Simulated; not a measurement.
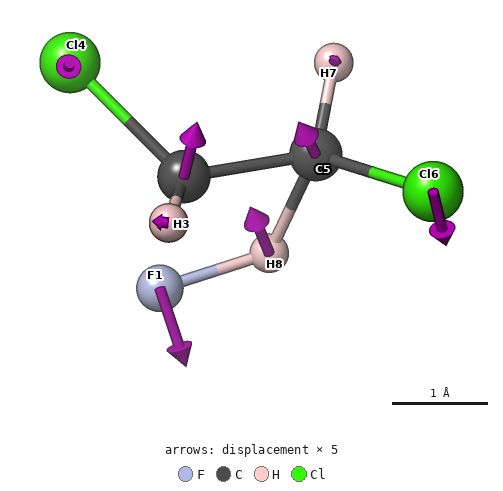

This is a saddle-point search of C₂H₃Cl₂F (coarse preliminary run). The starting structure is drawn; purple arrows show the displacements, 5 times their true length. The two geometries are superimposed by the best rigid fit.

Style: ball-and-stick. Shown face on.

The reaction that was planned forms F1–H8 and breaks F1–C2, C5–H8 (atoms numbered from 1 in input order).

All numbers below come from an electronic-structure code, RKS PBE0-D4/def2-SVP.

Input
```yaml
crystal:
  periodic: [false, false, false]
  atoms:
    - {symbol: F, position_ang: [-1.365598, -0.788132, -0.430859]}
    - {symbol: C, position_ang: [0.183245, -0.613458, -0.197576]}
    - {symbol: H, position_ang: [0.592619, -0.770133, -1.202055]}
    - {symbol: Cl, position_ang: [0.655673, -1.863515, 0.899630]}
    - {symbol: C, position_ang: [0.058166, 0.770644, 0.303975]}
    - {symbol: Cl, position_ang: [0.771434, 1.996797, -0.741549]}
    - {symbol: H, position_ang: [0.336870, 0.920871, 1.352279]}
    - {symbol: H, position_ang: [-1.232310, 0.347025, 0.016154]}
basis:
  gaussian: {orbitals: def2-SVP}
hamiltonian: {xc: pbe0, dispersion: d4}
saddle:
  f_tol: 0.04
  max_steps: 70
  order_check: false
  mode_guess:
    - [-0.8741, 0.8141, 0.2162]
    - [0.9828, 0.1108, 0.1480]
    - [0.0000, 0.0000, 0.0000]
    - [0.0000, 0.0000, 0.0000]
    - [0.9295, 0.3051, 0.2073]
    - [0.0000, 0.0000, 0.0000]
    - [0.0000, 0.0000, 0.0000]
    - [-1.0381, -1.2301, -0.5715]
```

Q: What happened in the run?

A: F1 moves most after the best rigid fit: 0.19 Å. Largest moves by element: F 0.19 Å, Cl 0.16 Å, C 0.15 Å, H 0.14 Å. Some distances before and after: F1–C2 1.576 → 1.877 Å, C2–C5 1.477 → 1.415 Å, C5–H8 1.388 → 1.355 Å, C2–Cl4 1.729 → 1.700 Å. Bond angles that change, for instance: Cl6–C5–H8 117.7° → 110.8°, H7–C5–H8 118.5° → 114.5°, H3–C2–C5 118.5° → 122.0°. The search converged after 11 steps with a largest force component of 0.002 eV/Å and a curvature of −30.80 eV/Å² along the mode that it followed.

The run behind this (8 atoms in its input) took 33 s on 4 threads (processor not recorded). The program was a development build.
